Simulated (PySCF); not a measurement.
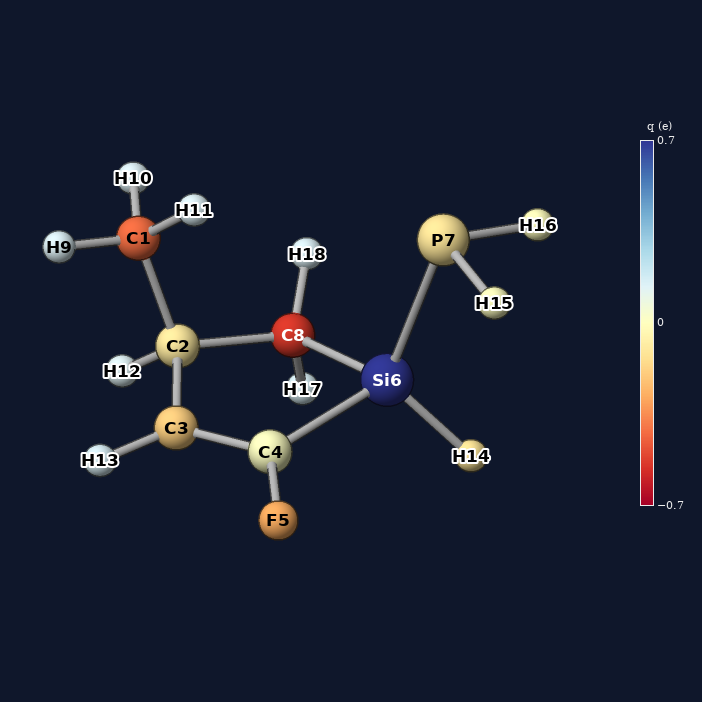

Atoms are coloured by their IAO charges. The computed structure is the end point of a GFN2-xTB optimisation. No frequency run is at hand to confirm it as a minimum. Method: PBE0/pcSseg-1, gas phase (PySCF 2.14.0).

List the IAO charges.

```csv
atom,value (e)
C1,−0.41
C2,−0.09
C3,−0.18
C4,0.01
F5,−0.27
Si6,0.69
P7,−0.10
C8,−0.53
H9,0.14
H10,0.14
H11,0.14
H12,0.14
H13,0.16
H14,−0.11
H15,0.00
H16,0.00
H17,0.15
H18,0.14
```

The geometry is semi-empirical. Around P, Si such bond lengths and angles can be off by a tenth of an ångström or more and by several degrees, and values that hang on the shape move with them.

The PBE0/pcSseg-1 NMR shielding run behind this (18 atoms in its input) took 41 s on one thread of Arm Neoverse V1, with a peak memory of 0.91 GiB. The host was shared, so the time is rough.
